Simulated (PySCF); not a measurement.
## NMR shielding calculation of C3H5ClO

- system: C3H5ClO (alpha-epichlorohydrin), SMILES ClC[C@H]1CO1
- method: GIAO PBE0/pcSseg-1 NMR shielding, non-relativistic, gas phase (PySCF 2.14.0)

The geometry comes from this level: GFN2-xTB, MD frame at 1500 fs, 700 K. Figures and captions count atoms from 1; the log counts them from 0 in places.

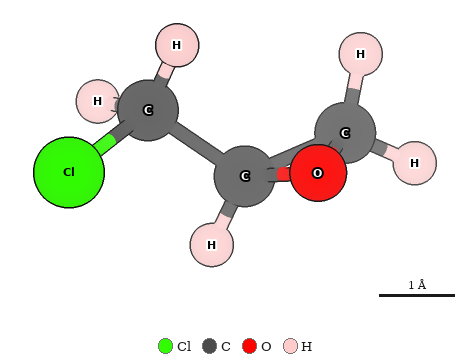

**Figure 1.** The structure as given in the input (ball-and-stick view, seen at a tilt).

Input file
```
{"job": {"kind": "nmr", "xc": "PBE0", "basis": "pcSseg-1", "pop": false}, "charge": 0, "multiplicity": 1}
Cl    -3.668866     4.334700     2.207694
C     -2.279243     3.167201     2.268715
C     -2.834933     1.674227     2.389314
C     -2.144567     0.596717     3.172671
O     -3.298653     1.304260     3.670823
H     -1.726833     3.376366     1.315597
H     -1.784422     3.326201     3.209499
H     -3.493104     1.641142     1.566104
H     -2.237504    -0.498197     3.206126
H     -1.184999     0.705931     3.665047
```

The first line tells a small driver script what to run in PySCF; the rest is the geometry in Å.

Run as:
```bash
OMP_NUM_THREADS=1 python <driver script> task.json out
```

What the program printed
```
coarse grid: 9072 points
cycle   1  E = -652.1577896682  dE =  5.509e-01  |g| = 5.678e-01  |ddm| = 2.725e+00
cycle   2  E = -652.0302887540  dE =  1.275e-01  |g| = 1.003e+00  |ddm| = 1.195e+00
cycle   3  E = -652.2223367197  dE = -1.920e-01  |g| = 6.010e-02  |ddm| = 7.820e-01
cycle   4  E = -652.2230144974  dE = -6.778e-04  |g| = 2.211e-02  |ddm| = 7.644e-02
cycle   5  E = -652.2231039028  dE = -8.941e-05  |g| = 7.041e-03  |ddm| = 2.846e-02
cycle   6  E = -652.2231138402  dE = -9.937e-06  |g| = 2.552e-03  |ddm| = 7.939e-03
final grid: 83440 points
cycle   7  E = -652.2635133679  dE = -1.665e-05  |g| = 1.110e-02  |ddm| = 1.939e-02
cycle   8  E = -652.2634746155  dE =  3.875e-05  |g| = 1.836e-02  |ddm| = 1.589e-02
cycle   9  E = -652.2635346009  dE = -5.999e-05  |g| = 1.310e-03  |ddm| = 1.069e-02
cycle  10  E = -652.2635349204  dE = -3.195e-07  |g| = 2.580e-04  |ddm| = 1.269e-03
cycle  11  E = -652.2635349346  dE = -1.425e-08  |g| = 7.903e-05  |ddm| = 2.334e-04
cycle  12  E = -652.2635349361  dE = -1.480e-09  |g| = 1.882e-05  |ddm| = 7.738e-05
cycle  13  E = -652.2635349362  dE = -7.822e-11  |g| = 5.568e-06  |ddm| = 2.303e-05
```

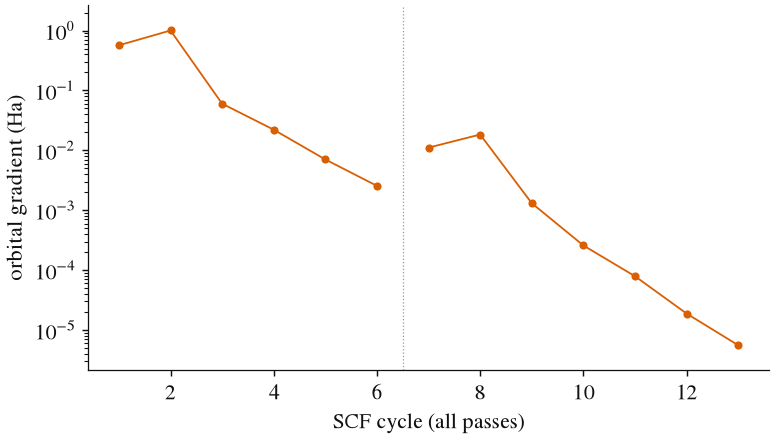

**Figure 2.** Convergence of the self-consistent field: orbital gradient against the SCF cycle. The dotted line marks the change from a coarse to the final integration grid. The first 6 cycles use a coarse grid, the final grid takes over at cycle 7, and the field converges after 13 cycles in all.

```
converged SCF energy = -652.2635349362

GIAO shielding tensors (ppm)
atom      isotropic    diamagn.    paramagn.     s11        s22        s33       span
  0 Cl     844.275    1140.538    -296.263    669.827    780.188   1082.811    412.984
  1 C      119.761     240.294    -120.533     84.459    136.064    138.762     54.303
  2 C      121.712     245.082    -123.370     65.607    128.392    171.136    105.530
  3 C      135.670     239.712    -104.043     77.237    155.728    174.044     96.808
  4 O      307.731     402.622     -94.891    158.060    343.836    421.297    263.237
  5 H       26.524      27.783      -1.259     20.103     26.486     32.983     12.880
  6 H       28.504      26.677       1.827     22.226     29.856     33.431     11.204
  7 H       28.139      30.481      -2.342     22.662     27.291     34.466     11.804
  8 H       27.575      27.624      -0.050     22.217     25.640     34.866     12.649
  9 H       28.694      28.168       0.527     23.600     27.680     34.803     11.203
```

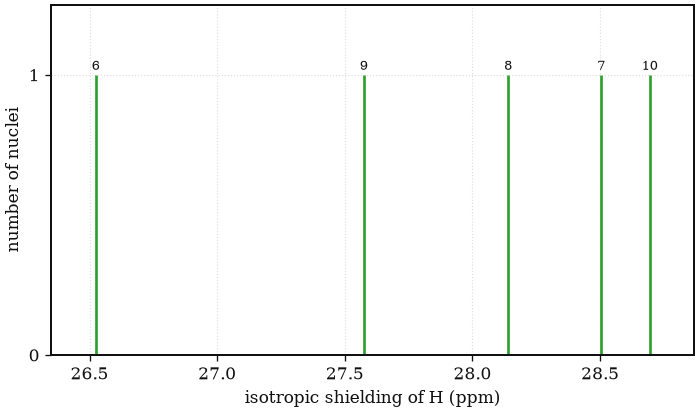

**Figure 3.** Isotropic shieldings of the hydrogen nuclei in this fixed geometry, labelled by atom number; shielding grows to the right, so chemical shift grows to the left. The least shielded is H6 (26.5 ppm), the most shielded H10 (28.7 ppm).

Results in brief

- outcome: converged
- total energy: −652.263535 hartree
- HOMO: −7.90 eV
- LUMO: 0.31 eV
- dipole moment: 3.35 D
- isotropic shielding, Cl: 844.3 ppm
- isotropic shielding, C: 119.8 to 135.7 ppm
- isotropic shielding, O: 307.7 ppm
- isotropic shielding, H: 26.5 to 28.7 ppm
- hardware: 1 CPU thread, shared host
- wall time: 6.3 s
- peak memory: 0.54 GiB

Hardware: one thread of Arm Neoverse V1. The machine was shared with other jobs.
